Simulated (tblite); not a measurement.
# Run report: C5H5F3Si, geometry relaxation

System: C5H5F3Si.
Method: GFN2-xTB geometry optimisation, gas phase (tblite 0.8.0).

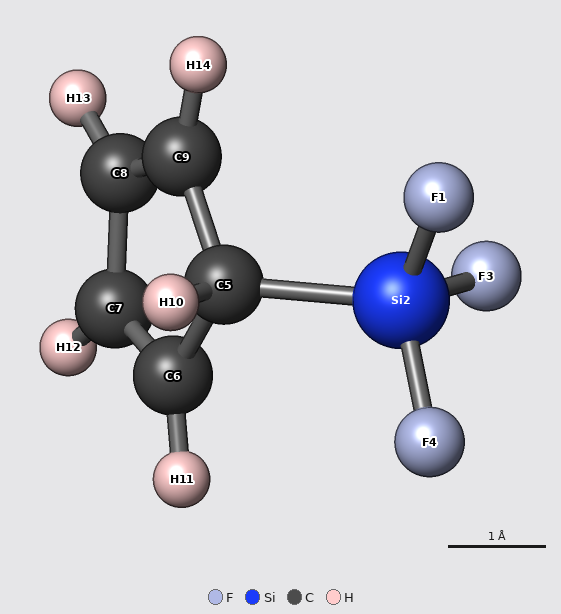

**Figure 1.** The starting structure (ball-and-stick view, seen at a tilt; atoms are numbered from 1 in the order of the input). Bond lengths as drawn: C–C 1.34 to 1.53 Å, C–H 1.08 to 1.09 Å, C–Si 1.89 Å and F–Si 1.59 to 1.61 Å.

Input
```
{"job": {"xc": "GFN2-xTB", "basis": "xTB", "kind": "relax"}, "charge": 0, "multiplicity": 1}
F      2.482300     1.426800     1.279800
Si     1.911400     0.722100    -0.054900
F      1.545900     1.832200    -1.125800
F      3.054700    -0.232600    -0.654100
C      0.405300    -0.323100     0.407000
C     -0.263100    -1.053300    -0.757100
C     -1.560100    -0.735900    -0.812500
C     -1.874600     0.184200     0.255100
C     -0.773400     0.437600     0.969500
H      0.722100    -1.066000     1.145000
H      0.241800    -1.738900    -1.426200
H     -2.283500    -1.118600    -1.519900
H     -2.874300     0.577900     0.440200
H     -0.735200     1.087200     1.831700
```

The first line tells a small driver script what to run in tblite; the rest is the geometry in Å.

Machine: 1 CPU thread, shared host.

Launch command:
```bash
OMP_NUM_THREADS=1 python <driver script> task.json out
```

What the program printed
```
step      E/eV     max force
  0    -797.72436    0.923
  1    -797.76328    0.581
  2    -797.79773    0.746
  3    -797.81863    0.361
  4    -797.82630    0.169
  5    -797.83046    0.199
  6    -797.83674    0.222
  7    -797.83945    0.132
  8    -797.84057    0.072
  9    -797.84111    0.075
 10    -797.84164    0.078
 11    -797.84227    0.068
 12    -797.84266    0.071
 13    -797.84309    0.060
 14    -797.84367    0.078
 15    -797.84436    0.088
 16    -797.84501    0.066
 17    -797.84560    0.061
 18    -797.84630    0.089
 19    -797.84730    0.122
 20    -797.84852    0.126
 21    -797.84962    0.071
 22    -797.85043    0.069
 23    -797.85124    0.081
 24    -797.85242    0.135
 25    -797.85378    0.137
 26    -797.85479    0.081
 27    -797.85530    0.049
 28    -797.85560    0.045
 29    -797.85588    0.055
 30    -797.85612    0.042
 31    -797.85632    0.045
 32    -797.85650    0.047
 33    -797.85672    0.047
 34    -797.85691    0.039
 35    -797.85701    0.017
 36    -797.85705    0.017
 37    -797.85708    0.018
 38    -797.85713    0.023
 39    -797.85717    0.020
 40    -797.85720    0.009
 41    -797.85721    0.006
 42    -797.85721    0.005
 43    -797.85722    0.006
 44    -797.85722    0.006
 45    -797.85723    0.004
 46    -797.85723    0.004
 47    -797.85723    0.003
```

Trajectory as extended XYZ (Å, eV, eV/Å), 12 frames, from step=0 to step=47
```
14
Properties=species:S:1:pos:R:3:forces:R:3 step=0 energy=-797.72436
F     2.4823    1.4268    1.2798   -0.0870  -0.2430  -0.8860
Si    1.9114    0.7221   -0.0549   -0.2120  -0.4570   0.5520
F     1.5459    1.8322   -1.1258    0.3240  -0.0200   0.1230
F     3.0547   -0.2326   -0.6541   -0.2910   0.6310   0.2120
C     0.4053   -0.3231    0.4070   -0.7460  -0.2110  -0.4330
C    -0.2631   -1.0533   -0.7571    0.5570   0.0540   0.1700
C    -1.5601   -0.7359   -0.8125   -0.2180   0.0070  -0.0140
C    -1.8746    0.1842    0.2551   -0.5100   0.0590  -0.0870
C    -0.7734    0.4376    0.9695    0.2350   0.1640   0.1460
H     0.7221   -1.0660    1.1450    0.0520  -0.0210   0.0070
H     0.2418   -1.7389   -1.4262    0.0560   0.2390   0.2940
H    -2.2835   -1.1186   -1.5199    0.1500   0.1140   0.1390
H    -2.8743    0.5779    0.4402    0.4630  -0.1470  -0.0840
H    -0.7352    1.0872    1.8317    0.2260  -0.1680  -0.1400
14
Properties=species:S:1:pos:R:3:forces:R:3 step=4 energy=-797.82630
F     2.4870    1.4187    1.2239    0.0580   0.0520  -0.0250
Si    1.8624    0.6898   -0.0394    0.0210   0.0610  -0.0580
F     1.5804    1.8224   -1.1053    0.0550   0.1100  -0.0670
F     3.0421   -0.1841   -0.6405    0.0680   0.0410  -0.0230
C     0.3682   -0.3394    0.4014   -0.0050  -0.0620   0.1200
C    -0.2603   -1.0488   -0.7529   -0.0520  -0.0960   0.0160
C    -1.5605   -0.7355   -0.8090   -0.0760   0.0080  -0.0450
C    -1.8793    0.1826    0.2506   -0.0670   0.0440   0.0040
C    -0.7769    0.4406    0.9647   -0.0180  -0.0460   0.0890
H     0.7203   -1.0645    1.1399   -0.0490  -0.1340   0.0900
H     0.2580   -1.7232   -1.4038    0.1600  -0.0280   0.0090
H    -2.2746   -1.1106   -1.5137   -0.0920  -0.0130  -0.1120
H    -2.8588    0.5752    0.4356   -0.1230   0.0680  -0.0260
H    -0.7087    1.0763    1.8262    0.1220  -0.0040   0.0290
14
Properties=species:S:1:pos:R:3:forces:R:3 step=8 energy=-797.84057
F     2.4970    1.4261    1.2060   -0.0090   0.0300  -0.0100
Si    1.8520    0.6914   -0.0456    0.0180   0.0110   0.0000
F     1.5976    1.8360   -1.1096   -0.0130   0.0060  -0.0070
F     3.0490   -0.1652   -0.6417   -0.0040   0.0080  -0.0290
C     0.3606   -0.3542    0.4141    0.0140  -0.0110  -0.0230
C    -0.2689   -1.0618   -0.7471   -0.0330   0.0160   0.0430
C    -1.5691   -0.7356   -0.8145    0.0640  -0.0150   0.0290
C    -1.8875    0.1873    0.2506   -0.0240  -0.0330  -0.0200
C    -0.7852    0.4310    0.9739    0.0270  -0.0320   0.0180
H     0.7105   -1.0853    1.1527   -0.0400  -0.0130   0.0010
H     0.2828   -1.7211   -1.3926   -0.0480   0.0030   0.0450
H    -2.2842   -1.1071   -1.5272    0.0200   0.0600   0.0070
H    -2.8714    0.5856    0.4286    0.0520   0.0160  -0.0460
H    -0.6840    1.0723    1.8303   -0.0250  -0.0450  -0.0100
14
Properties=species:S:1:pos:R:3:forces:R:3 step=12 energy=-797.84266
F     2.4966    1.4336    1.2021   -0.0120   0.0170  -0.0160
Si    1.8529    0.6934   -0.0472   -0.0140  -0.0130   0.0090
F     1.5970    1.8385   -1.1113   -0.0190  -0.0180   0.0100
F     3.0494   -0.1611   -0.6480   -0.0140   0.0140  -0.0170
C     0.3628   -0.3570    0.4160   -0.0040  -0.0040   0.0250
C    -0.2693   -1.0639   -0.7409    0.0110  -0.0050  -0.0250
C    -1.5672   -0.7368   -0.8120    0.0100   0.0100  -0.0070
C    -1.8863    0.1840    0.2510    0.0060   0.0260   0.0070
C    -0.7846    0.4240    0.9760    0.0160   0.0310   0.0180
H     0.7028   -1.0912    1.1551    0.0230  -0.0100   0.0140
H     0.2789   -1.7232   -1.3844    0.0170  -0.0640  -0.0250
H    -2.2819   -1.0960   -1.5290   -0.0040   0.0020  -0.0280
H    -2.8664    0.5912    0.4191    0.0000   0.0180  -0.0070
H    -0.6854    1.0640    1.8313   -0.0150  -0.0030   0.0440
14
Properties=species:S:1:pos:R:3:forces:R:3 step=17 energy=-797.84560
F     2.4908    1.4541    1.1889   -0.0010  -0.0100   0.0130
Si    1.8467    0.6910   -0.0459   -0.0210   0.0030  -0.0140
F     1.5839    1.8341   -1.1104   -0.0550  -0.0120  -0.0070
F     3.0436   -0.1484   -0.6666   -0.0030  -0.0110   0.0090
C     0.3642   -0.3685    0.4266    0.0050  -0.0130   0.0150
C    -0.2643   -1.0717   -0.7386   -0.0240  -0.0100   0.0390
C    -1.5593   -0.7315   -0.8144    0.0080   0.0440  -0.0320
C    -1.8782    0.1903    0.2492    0.0200   0.0300  -0.0440
C    -0.7811    0.4211    0.9850   -0.0110  -0.0460  -0.0090
H     0.7019   -1.1044    1.1652    0.0330   0.0130  -0.0020
H     0.2757   -1.7494   -1.3750   -0.0100   0.0430   0.0420
H    -2.2747   -1.0744   -1.5404    0.0270  -0.0080   0.0050
H    -2.8565    0.6092    0.4011    0.0100   0.0050   0.0190
H    -0.6933    1.0482    1.8533    0.0220  -0.0270  -0.0340
14
Properties=species:S:1:pos:R:3:forces:R:3 step=21 energy=-797.84962
F     2.4789    1.4755    1.1738   -0.0070  -0.0480  -0.0060
Si    1.8332    0.6879   -0.0457   -0.0410   0.0050  -0.0280
F     1.5384    1.8213   -1.1126   -0.0590  -0.0140  -0.0050
F     3.0309   -0.1353   -0.6876   -0.0130  -0.0010   0.0410
C     0.3660   -0.3901    0.4439    0.0220   0.0410   0.0500
C    -0.2618   -1.0851   -0.7237    0.0010   0.0310  -0.0130
C    -1.5438   -0.7072   -0.8309   -0.0150  -0.0360   0.0410
C    -1.8629    0.2140    0.2310    0.0070  -0.0280   0.0650
C    -0.7781    0.4058    0.9962    0.0290   0.0110  -0.0120
H     0.7198   -1.1186    1.1815   -0.0010   0.0060  -0.0040
H     0.2695   -1.7751   -1.3501    0.0430  -0.0080  -0.0080
H    -2.2555   -1.0497   -1.5585    0.0020   0.0200  -0.0580
H    -2.8383    0.6377    0.3850    0.0030   0.0420  -0.0230
H    -0.6971    1.0184    1.8756    0.0280  -0.0200  -0.0400
14
Properties=species:S:1:pos:R:3:forces:R:3 step=25 energy=-797.85378
F     2.4652    1.4831    1.1555   -0.0020  -0.0100   0.0100
Si    1.8097    0.6864   -0.0520    0.0270   0.0080   0.0120
F     1.4727    1.8063   -1.1189   -0.0490   0.0060  -0.0230
F     3.0146   -0.1220   -0.6970    0.0060  -0.0130   0.0020
C     0.3695   -0.4082    0.4661   -0.0530  -0.0740  -0.1020
C    -0.2563   -1.0926   -0.7109    0.0230  -0.0490  -0.0090
C    -1.5314   -0.6942   -0.8370    0.0250  -0.0240  -0.0090
C    -1.8489    0.2274    0.2263   -0.0260  -0.0290  -0.0320
C    -0.7702    0.3926    1.0056   -0.0430   0.0150   0.0360
H     0.7371   -1.1326    1.1985   -0.0100  -0.0030   0.0110
H     0.2745   -1.7980   -1.3231    0.0060   0.0390  -0.0110
H    -2.2313   -1.0152   -1.5895    0.0420   0.0390   0.0430
H    -2.8156    0.6792    0.3615    0.0350   0.0000  -0.0030
H    -0.6903    0.9871    1.8924    0.0180   0.0950   0.0770
14
Properties=species:S:1:pos:R:3:forces:R:3 step=29 energy=-797.85588
F     2.4576    1.4843    1.1497   -0.0070   0.0030  -0.0080
Si    1.7991    0.6856   -0.0547   -0.0110  -0.0140   0.0030
F     1.4325    1.7967   -1.1230   -0.0070  -0.0240   0.0160
F     3.0069   -0.1182   -0.7006   -0.0040   0.0110  -0.0070
C     0.3678   -0.4204    0.4714    0.0210   0.0220   0.0460
C    -0.2526   -1.1016   -0.7059   -0.0030   0.0010   0.0130
C    -1.5220   -0.6891   -0.8399    0.0030   0.0090   0.0080
C    -1.8414    0.2318    0.2228    0.0210   0.0130   0.0180
C    -0.7691    0.3877    1.0143    0.0200  -0.0090   0.0020
H     0.7443   -1.1376    1.2060   -0.0160  -0.0140   0.0040
H     0.2793   -1.8058   -1.3162    0.0130   0.0070  -0.0330
H    -2.2159   -0.9954   -1.6008   -0.0200   0.0030  -0.0060
H    -2.8013    0.6982    0.3501   -0.0070  -0.0140  -0.0110
H    -0.6859    0.9833    1.9048   -0.0030   0.0060  -0.0450
14
Properties=species:S:1:pos:R:3:forces:R:3 step=34 energy=-797.85691
F     2.4505    1.4890    1.1425    0.0050   0.0150   0.0100
Si    1.7907    0.6801   -0.0536    0.0150  -0.0030   0.0090
F     1.4024    1.7831   -1.1215   -0.0100  -0.0020  -0.0030
F     3.0014   -0.1111   -0.7081    0.0120  -0.0050  -0.0150
C     0.3700   -0.4304    0.4833   -0.0160  -0.0280  -0.0220
C    -0.2487   -1.1069   -0.6999    0.0020   0.0090  -0.0140
C    -1.5143   -0.6840   -0.8408    0.0000  -0.0030  -0.0060
C    -1.8326    0.2368    0.2218   -0.0130  -0.0130  -0.0160
C    -0.7644    0.3831    1.0199   -0.0120   0.0110  -0.0100
H     0.7438   -1.1493    1.2167   -0.0050  -0.0080   0.0100
H     0.2847   -1.8047   -1.3184   -0.0070   0.0150   0.0160
H    -2.2090   -0.9788   -1.6068    0.0170  -0.0040   0.0110
H    -2.7922    0.7066    0.3388    0.0050   0.0040   0.0130
H    -0.6829    0.9861    1.9038    0.0090   0.0110   0.0160
14
Properties=species:S:1:pos:R:3:forces:R:3 step=38 energy=-797.85713
F     2.4507    1.4913    1.1434    0.0010  -0.0020  -0.0070
Si    1.7926    0.6785   -0.0517    0.0010  -0.0020   0.0010
F     1.4000    1.7802   -1.1203   -0.0030  -0.0110   0.0080
F     3.0028   -0.1109   -0.7106   -0.0020   0.0070   0.0020
C     0.3695   -0.4321    0.4832    0.0100   0.0200   0.0060
C    -0.2484   -1.1056   -0.7010    0.0010   0.0010   0.0050
C    -1.5142   -0.6840   -0.8411   -0.0030   0.0010   0.0020
C    -1.8332    0.2361    0.2213    0.0020   0.0080   0.0100
C    -0.7646    0.3843    1.0189    0.0070  -0.0030   0.0030
H     0.7411   -1.1513    1.2182   -0.0140   0.0020  -0.0070
H     0.2852   -1.8021   -1.3192    0.0060  -0.0070  -0.0050
H    -2.2082   -0.9798   -1.6062   -0.0040  -0.0080  -0.0130
H    -2.7922    0.7063    0.3403   -0.0040   0.0040   0.0030
H    -0.6816    0.9886    1.9027    0.0010  -0.0080  -0.0080
14
Properties=species:S:1:pos:R:3:forces:R:3 step=42 energy=-797.85721
F     2.4504    1.4931    1.1421    0.0050  -0.0010  -0.0010
Si    1.7926    0.6771   -0.0506    0.0000   0.0010  -0.0010
F     1.3940    1.7763   -1.1190   -0.0030   0.0020  -0.0020
F     3.0030   -0.1090   -0.7126    0.0040   0.0020   0.0030
C     0.3698   -0.4325    0.4843   -0.0010  -0.0030  -0.0020
C    -0.2479   -1.1055   -0.7006    0.0000   0.0000  -0.0010
C    -1.5135   -0.6833   -0.8416    0.0010   0.0000   0.0000
C    -1.8325    0.2370    0.2214    0.0010   0.0010  -0.0030
C    -0.7640    0.3839    1.0193    0.0000   0.0020  -0.0020
H     0.7381   -1.1531    1.2191   -0.0030  -0.0020   0.0010
H     0.2864   -1.8023   -1.3185   -0.0020   0.0000   0.0010
H    -2.2061   -0.9790   -1.6086    0.0010   0.0000   0.0030
H    -2.7909    0.7088    0.3404    0.0000  -0.0020   0.0010
H    -0.6801    0.9880    1.9027   -0.0020   0.0000   0.0030
14
Properties=species:S:1:pos:R:3:forces:R:3 step=47 energy=-797.85723
F     2.4522    1.4930    1.1416    0.0010   0.0000  -0.0010
Si    1.7928    0.6773   -0.0506    0.0010  -0.0010   0.0010
F     1.3927    1.7759   -1.1191   -0.0010  -0.0010   0.0010
F     3.0042   -0.1080   -0.7118    0.0010   0.0010   0.0010
C     0.3699   -0.4325    0.4841    0.0010   0.0010   0.0000
C    -0.2479   -1.1053   -0.7009    0.0000   0.0000   0.0000
C    -1.5134   -0.6831   -0.8417    0.0000   0.0010  -0.0010
C    -1.8322    0.2376    0.2210   -0.0010  -0.0010   0.0010
C    -0.7638    0.3845    1.0189    0.0000  -0.0010   0.0010
H     0.7364   -1.1539    1.2190    0.0020   0.0010   0.0000
H     0.2860   -1.8025   -1.3185    0.0000  -0.0010   0.0000
H    -2.2060   -0.9795   -1.6082   -0.0030   0.0000   0.0000
H    -2.7909    0.7084    0.3409   -0.0010   0.0010  -0.0020
H    -0.6806    0.9878    1.9031    0.0000   0.0000  -0.0010
```

Summary

| quantity | value |
| --- | --- |
| outcome | converged |
| total energy | −797.8572 eV |
| peak memory | 0.18 GiB |

The GFN2-xTB geometry optimisation behind this (14 atoms in its input) took 0.25 s of wall time on one thread of Arm Neoverse V2. The machine was shared with other jobs, which can slow a run.
